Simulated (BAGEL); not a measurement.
**triplet C2H7BO: levels of theory compared**

We compute a comparison of 4 runs (ROHF/6-31G*, UHF/6-31G*, ROHF/def2-SVP, UHF/def2-SVP) of triplet C2H7BO. 

Program for the calculation: BAGEL 1.2.2.

1 further run of the same task is left out (it didn't finish).

### Step 1. The system as given

The species is C2H7BO (11 atoms), meant as a triplet with charge 0. As SMILES of the parent species, `[H]B([H])OCC`. The shape is that of a GFN2-xTB optimisation. This is one conformer, not always the lowest. That shape belongs to the parent species and isn't relaxed for this state.

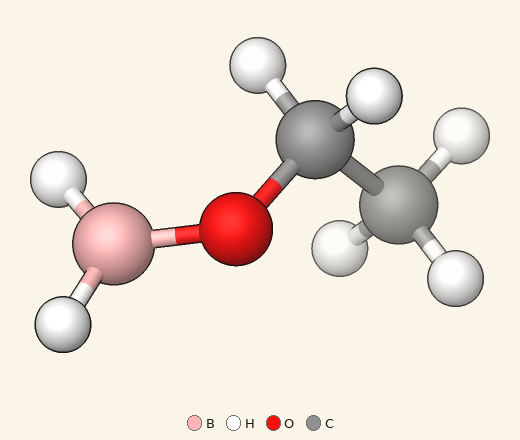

Viewed from a chosen angle; boron pink, hydrogen white, oxygen red, carbon grey.

### Step 2. The energy at ROHF/6-31G(d) (density fitting with qzvpp-jkfit, spherical functions) (run 1)

Contents of input.json:

```json
{ "bagel": [

{
  "title": "molecule",
  "basis": "6-31gs.json",
  "df_basis": "qzvpp-jkfit",
  "angstrom": "true",
  "geometry": [
    { "atom": "B", "xyz": [       0.896900,       1.425140,      -0.951480 ] },
    { "atom": "H", "xyz": [       1.980190,       1.037980,      -0.673950 ] },
    { "atom": "H", "xyz": [       0.716970,       2.208590,      -1.803920 ] },
    { "atom": "O", "xyz": [      -0.186370,       1.015150,      -0.316460 ] },
    { "atom": "C", "xyz": [      -0.193750,       0.056680,       0.717520 ] },
    { "atom": "C", "xyz": [      -0.699100,      -1.283870,       0.195040 ] },
    { "atom": "H", "xyz": [       0.813470,      -0.061360,       1.137580 ] },
    { "atom": "H", "xyz": [      -0.863710,       0.431950,       1.499810 ] },
    { "atom": "H", "xyz": [      -0.732350,      -2.008520,       1.003870 ] },
    { "atom": "H", "xyz": [      -1.696180,      -1.170730,      -0.222880 ] },
    { "atom": "H", "xyz": [      -0.036080,      -1.651000,      -0.585120 ] }
  ]
},

{
  "title": "rohf",
  "nopen": 2
},

{
  "title": "print",
  "file": "orbitals.molden",
  "orbitals": "true"
}

]}
```

The basis set 6-31G* is read from a file made from the Basis Set Exchange's data (not shown).

Run with:

```console
$ BAGEL_NUM_THREADS=1 BAGEL input.json > input.out
```

Log:

```text
* using 1 threads per process

  ===============================================================
  ===============================================================

  *** Geometry ***

  { "atom" : "B", "xyz" : [      1.694895,      2.693124,     -1.798037 ] },
  { "atom" : "H", "xyz" : [      3.742017,      1.961498,     -1.273581 ] },
  { "atom" : "H", "xyz" : [      1.354877,      4.173630,     -3.408915 ] },
  { "atom" : "O", "xyz" : [     -0.352188,      1.918355,     -0.598023 ] },
  { "atom" : "C", "xyz" : [     -0.366134,      0.107110,      1.355916 ] },
  { "atom" : "C", "xyz" : [     -1.321108,     -2.426163,      0.368572 ] },
  { "atom" : "H", "xyz" : [      1.537236,     -0.115954,      2.149715 ] },
  { "atom" : "H", "xyz" : [     -1.632175,      0.816267,      2.834230 ] },
  { "atom" : "H", "xyz" : [     -1.383941,     -3.795553,      1.897039 ] },
  { "atom" : "H", "xyz" : [     -3.205316,     -2.212359,     -0.421182 ] },
  { "atom" : "H", "xyz" : [     -0.068181,     -3.119938,     -1.105717 ] },

  Number of auxiliary basis functions:      428

  Since a DF basis is specified, we compute 2- and 3-index integrals:
    o Being stored without compression. Storage requirement is 0.017 GB

  Number of basis functions:       70
  Number of electrons      :       32

    * METHOD: MOLECULE                             0.14

  *** Open-shell HF ***

  === Nuclear Repulsion ===
   119.0190877710

      * DIIS with orbital gradients will be used.

  === ROHF iteration (6-31gs.json) ===
      0       -178.95224886          0.04229722           0.05
      1       -179.06914639          0.02730701           0.05
      2       -179.09938601          0.01891926           0.05
      3       -179.12897073          0.00140027           0.05
      4       -179.12913102          0.00044680           0.05
      5       -179.12918899          0.00016248           0.05
[... 18 lines of this table left out ...]
     24       -179.12920637          0.00000001           0.05
     25       -179.12920637          0.00000001           0.05
    * SCF iteration converged.

    * S^2 (ROHF) is 2.0000

    * Permanent dipole moment:
           (   -0.201974,     0.394735,    -0.333088) a.u.

    * METHOD: ROHF                                 1.41

    * METHOD: PRINT                                0.01

  ===============================================================
```

Run time: 1.8 s. Hardware: 1 thread of AMD EPYC 9R45 (Zen 5), shared host.

### Step 3. The energy at UHF/6-31G(d) (density fitting with qzvpp-jkfit, spherical functions) (run 2)

Contents of calc.json:

```json
{ "bagel": [

{
  "title": "molecule",
  "basis": "6-31gs.json",
  "df_basis": "qzvpp-jkfit",
  "angstrom": true,
  "geometry": [
    { "atom": "B", "xyz": [       0.896900,       1.425140,      -0.951480 ] },
    { "atom": "H", "xyz": [       1.980190,       1.037980,      -0.673950 ] },
    { "atom": "H", "xyz": [       0.716970,       2.208590,      -1.803920 ] },
    { "atom": "O", "xyz": [      -0.186370,       1.015150,      -0.316460 ] },
    { "atom": "C", "xyz": [      -0.193750,       0.056680,       0.717520 ] },
    { "atom": "C", "xyz": [      -0.699100,      -1.283870,       0.195040 ] },
    { "atom": "H", "xyz": [       0.813470,      -0.061360,       1.137580 ] },
    { "atom": "H", "xyz": [      -0.863710,       0.431950,       1.499810 ] },
    { "atom": "H", "xyz": [      -0.732350,      -2.008520,       1.003870 ] },
    { "atom": "H", "xyz": [      -1.696180,      -1.170730,      -0.222880 ] },
    { "atom": "H", "xyz": [      -0.036080,      -1.651000,      -0.585120 ] }
  ]
},

{
  "title": "uhf",
  "nopen": 2
},

{
  "title": "print",
  "file": "orbitals.molden",
  "orbitals": true
}

]}
```

The basis set 6-31G* is read from a file made from the Basis Set Exchange's data (not shown).

Run with:

```console
$ BAGEL_NUM_THREADS=1 BAGEL calc.json > calc.out
```

Log:

```text
* using 1 threads per process

  ===============================================================
  ===============================================================

  *** Geometry ***

  { "atom" : "B", "xyz" : [      1.694895,      2.693124,     -1.798037 ] },
  { "atom" : "H", "xyz" : [      3.742017,      1.961498,     -1.273581 ] },
  { "atom" : "H", "xyz" : [      1.354877,      4.173630,     -3.408915 ] },
  { "atom" : "O", "xyz" : [     -0.352188,      1.918355,     -0.598023 ] },
  { "atom" : "C", "xyz" : [     -0.366134,      0.107110,      1.355916 ] },
  { "atom" : "C", "xyz" : [     -1.321108,     -2.426163,      0.368572 ] },
  { "atom" : "H", "xyz" : [      1.537236,     -0.115954,      2.149715 ] },
  { "atom" : "H", "xyz" : [     -1.632175,      0.816267,      2.834230 ] },
  { "atom" : "H", "xyz" : [     -1.383941,     -3.795553,      1.897039 ] },
  { "atom" : "H", "xyz" : [     -3.205316,     -2.212359,     -0.421182 ] },
  { "atom" : "H", "xyz" : [     -0.068181,     -3.119938,     -1.105717 ] },

  Number of auxiliary basis functions:      428

  Since a DF basis is specified, we compute 2- and 3-index integrals:
    o Being stored without compression. Storage requirement is 0.017 GB

  Number of basis functions:       70
  Number of electrons      :       32

    * METHOD: MOLECULE                             0.13

  *** Open-shell HF ***

  === Nuclear Repulsion ===
   119.0190877710

      * DIIS with orbital gradients will be used.

  === UHF iteration (6-31gs.json) ===
      0       -178.95224886          0.04229722           0.05
      1       -179.07446285          0.02706858           0.05
      2       -179.10707722          0.01849335           0.05
      3       -179.13482594          0.00134538           0.05
      4       -179.13535416          0.00043938           0.06
      5       -179.13543879          0.00020991           0.05
[... 27 lines of this table left out ...]
     33       -179.13554585          0.00000001           0.05
     34       -179.13554585          0.00000001           0.05
    * SCF iteration converged.

    * S^2 (UHF) is 2.0163

    * Permanent dipole moment:
           (   -0.148438,     0.448377,    -0.397083) a.u.

    * METHOD: UHF                                  1.91

    * METHOD: PRINT                                0.01

  ===============================================================
```

Wall time 2.3 s (1 thread of AMD EPYC 9R45 (Zen 5), shared host).

### Step 4. The energy at ROHF/def2-SVP (density fitting with qzvpp-jkfit) (run 3)

Contents of job.json:

```json
{ "bagel" : [

{
  "title" : "molecule",
  "basis" : "svp",
  "df_basis" : "qzvpp-jkfit",
  "angstrom" : "true",
  "geometry" : [
    { "atom" : "B", "xyz" : [    0.896900,    1.425140,   -0.951480 ] },
    { "atom" : "H", "xyz" : [    1.980190,    1.037980,   -0.673950 ] },
    { "atom" : "H", "xyz" : [    0.716970,    2.208590,   -1.803920 ] },
    { "atom" : "O", "xyz" : [   -0.186370,    1.015150,   -0.316460 ] },
    { "atom" : "C", "xyz" : [   -0.193750,    0.056680,    0.717520 ] },
    { "atom" : "C", "xyz" : [   -0.699100,   -1.283870,    0.195040 ] },
    { "atom" : "H", "xyz" : [    0.813470,   -0.061360,    1.137580 ] },
    { "atom" : "H", "xyz" : [   -0.863710,    0.431950,    1.499810 ] },
    { "atom" : "H", "xyz" : [   -0.732350,   -2.008520,    1.003870 ] },
    { "atom" : "H", "xyz" : [   -1.696180,   -1.170730,   -0.222880 ] },
    { "atom" : "H", "xyz" : [   -0.036080,   -1.651000,   -0.585120 ] }
  ]
},
{
  "title" : "rohf",
  "nopen" : 2
},
{
  "title" : "print",
  "file" : "orbitals.molden",
  "orbitals" : "true"
}

]}
```

Run with:

```console
$ BAGEL_NUM_THREADS=1 BAGEL job.json > job.out
```

Log:

```text
* using 1 threads per process

  ===============================================================
  ===============================================================

  *** Geometry ***

  { "atom" : "B", "xyz" : [      1.694895,      2.693124,     -1.798037 ] },
  { "atom" : "H", "xyz" : [      3.742017,      1.961498,     -1.273581 ] },
  { "atom" : "H", "xyz" : [      1.354877,      4.173630,     -3.408915 ] },
  { "atom" : "O", "xyz" : [     -0.352188,      1.918355,     -0.598023 ] },
  { "atom" : "C", "xyz" : [     -0.366134,      0.107110,      1.355916 ] },
  { "atom" : "C", "xyz" : [     -1.321108,     -2.426163,      0.368572 ] },
  { "atom" : "H", "xyz" : [      1.537236,     -0.115954,      2.149715 ] },
  { "atom" : "H", "xyz" : [     -1.632175,      0.816267,      2.834230 ] },
  { "atom" : "H", "xyz" : [     -1.383941,     -3.795553,      1.897039 ] },
  { "atom" : "H", "xyz" : [     -3.205316,     -2.212359,     -0.421182 ] },
  { "atom" : "H", "xyz" : [     -0.068181,     -3.119938,     -1.105717 ] },

  Number of auxiliary basis functions:      428

  Since a DF basis is specified, we compute 2- and 3-index integrals:
    o Being stored without compression. Storage requirement is 0.028 GB

  Number of basis functions:       91
  Number of electrons      :       32

    * METHOD: MOLECULE                             0.16

  *** Open-shell HF ***

  === Nuclear Repulsion ===
   119.0190877710

      * DIIS with orbital gradients will be used.

  === ROHF iteration (svp) ===
      0       -178.82476030          0.03227047           0.08
      1       -178.95220916          0.02029869           0.07
      2       -178.98054723          0.01335339           0.07
      3       -179.00610420          0.00134146           0.07
      4       -179.00627923          0.00043863           0.07
      5       -179.00635127          0.00014404           0.08
[... 23 lines of this table left out ...]
     29       -179.00642472          0.00000001           0.07
     30       -179.00642473          0.00000001           0.07
    * SCF iteration converged.

    * S^2 (ROHF) is 2.0000

    * Permanent dipole moment:
           (   -0.141252,     0.370509,    -0.304025) a.u.

    * METHOD: ROHF                                 2.29

    * METHOD: PRINT                                0.01

  ===============================================================
```

Wall time 2.6 s (1 thread of AMD EPYC 9R45 (Zen 5), shared host); peak memory 0.11 GiB.

### Step 5. A single-point energy at UHF/def2-SVP (density fitting with qzvpp-jkfit) (run 4)

Contents of calc.json:

```json
{ "bagel": [

{
  "title": "molecule",
  "basis": "svp",
  "df_basis": "qzvpp-jkfit",
  "angstrom": true,
  "geometry": [
    { "atom": "B", "xyz": [    0.896900,    1.425140,   -0.951480 ] },
    { "atom": "H", "xyz": [    1.980190,    1.037980,   -0.673950 ] },
    { "atom": "H", "xyz": [    0.716970,    2.208590,   -1.803920 ] },
    { "atom": "O", "xyz": [   -0.186370,    1.015150,   -0.316460 ] },
    { "atom": "C", "xyz": [   -0.193750,    0.056680,    0.717520 ] },
    { "atom": "C", "xyz": [   -0.699100,   -1.283870,    0.195040 ] },
    { "atom": "H", "xyz": [    0.813470,   -0.061360,    1.137580 ] },
    { "atom": "H", "xyz": [   -0.863710,    0.431950,    1.499810 ] },
    { "atom": "H", "xyz": [   -0.732350,   -2.008520,    1.003870 ] },
    { "atom": "H", "xyz": [   -1.696180,   -1.170730,   -0.222880 ] },
    { "atom": "H", "xyz": [   -0.036080,   -1.651000,   -0.585120 ] }
  ]
},
{ "title": "uhf", "charge": 0, "nopen": 2 },
{ "title": "print", "file": "orbitals.molden", "orbitals": true }

]}
```

Run with:

```console
$ BAGEL_NUM_THREADS=1 BAGEL calc.json > calc.out
```

Log:

```text
* using 1 threads per process

  ===============================================================
  ===============================================================

  *** Geometry ***

  { "atom" : "B", "xyz" : [      1.694895,      2.693124,     -1.798037 ] },
  { "atom" : "H", "xyz" : [      3.742017,      1.961498,     -1.273581 ] },
  { "atom" : "H", "xyz" : [      1.354877,      4.173630,     -3.408915 ] },
  { "atom" : "O", "xyz" : [     -0.352188,      1.918355,     -0.598023 ] },
  { "atom" : "C", "xyz" : [     -0.366134,      0.107110,      1.355916 ] },
  { "atom" : "C", "xyz" : [     -1.321108,     -2.426163,      0.368572 ] },
  { "atom" : "H", "xyz" : [      1.537236,     -0.115954,      2.149715 ] },
  { "atom" : "H", "xyz" : [     -1.632175,      0.816267,      2.834230 ] },
  { "atom" : "H", "xyz" : [     -1.383941,     -3.795553,      1.897039 ] },
  { "atom" : "H", "xyz" : [     -3.205316,     -2.212359,     -0.421182 ] },
  { "atom" : "H", "xyz" : [     -0.068181,     -3.119938,     -1.105717 ] },

  Number of auxiliary basis functions:      428

  Since a DF basis is specified, we compute 2- and 3-index integrals:
    o Being stored without compression. Storage requirement is 0.028 GB

  Number of basis functions:       91
  Number of electrons      :       32

    * METHOD: MOLECULE                             0.15

  *** Open-shell HF ***

  === Nuclear Repulsion ===
   119.0190877710

      * DIIS with orbital gradients will be used.

  === UHF iteration (svp) ===
      0       -178.82476030          0.03227047           0.07
      1       -178.95765469          0.02014440           0.07
      2       -178.98847134          0.01305121           0.07
      3       -179.01244745          0.00128601           0.07
      4       -179.01298374          0.00042426           0.07
      5       -179.01307836          0.00014835           0.07
[... 19 lines of this table left out ...]
     25       -179.01313698          0.00000001           0.07
     26       -179.01313698          0.00000001           0.07
    * SCF iteration converged.

    * S^2 (UHF) is 2.0187

    * Permanent dipole moment:
           (   -0.122498,     0.448345,    -0.389493) a.u.

    * METHOD: UHF                                  1.98

    * METHOD: PRINT                                0.01

  ===============================================================
```

Wall time 2.4 s (1 thread of AMD EPYC 9R45 (Zen 5), shared host); peak memory 0.11 GiB.

### Step 6. All runs side by side

| run | level | energy (Eh) | dipole moment (D) | ⟨S²⟩ | wall time |
| --- | --- | --- | --- | --- | --- |
| 1 | ROHF/6-31G* (density fitting with qzvpp-jkfit, spherical functions) | -179.129206 | 1.41 | 2.000 | 1.8 s |
| 2 | UHF/6-31G* (density fitting with qzvpp-jkfit, spherical functions) | -179.135546 | 1.57 | 2.016 | 2.3 s |
| 3 | ROHF/def2-SVP (density fitting with qzvpp-jkfit) | -179.006425 | 1.27 | 2.000 | 2.6 s |
| 4 | UHF/def2-SVP (density fitting with qzvpp-jkfit) | -179.013137 | 1.54 | 2.019 | 2.4 s |

### Step 7. Summary of results

| quantity | value |
| --- | --- |
| run 4: total energy | -179.01314 Eh |
| run 4: dipole moment | 1.54 D |
| run 4: ⟨S²⟩ | 2.019 |

In words: The dipole moment (its size) runs from 1.27 D (ROHF/def2-SVP) to 1.57 D (UHF/6-31G*). The two ends differ in method and basis. All runs together took 9 s, the longest 2.6 s.
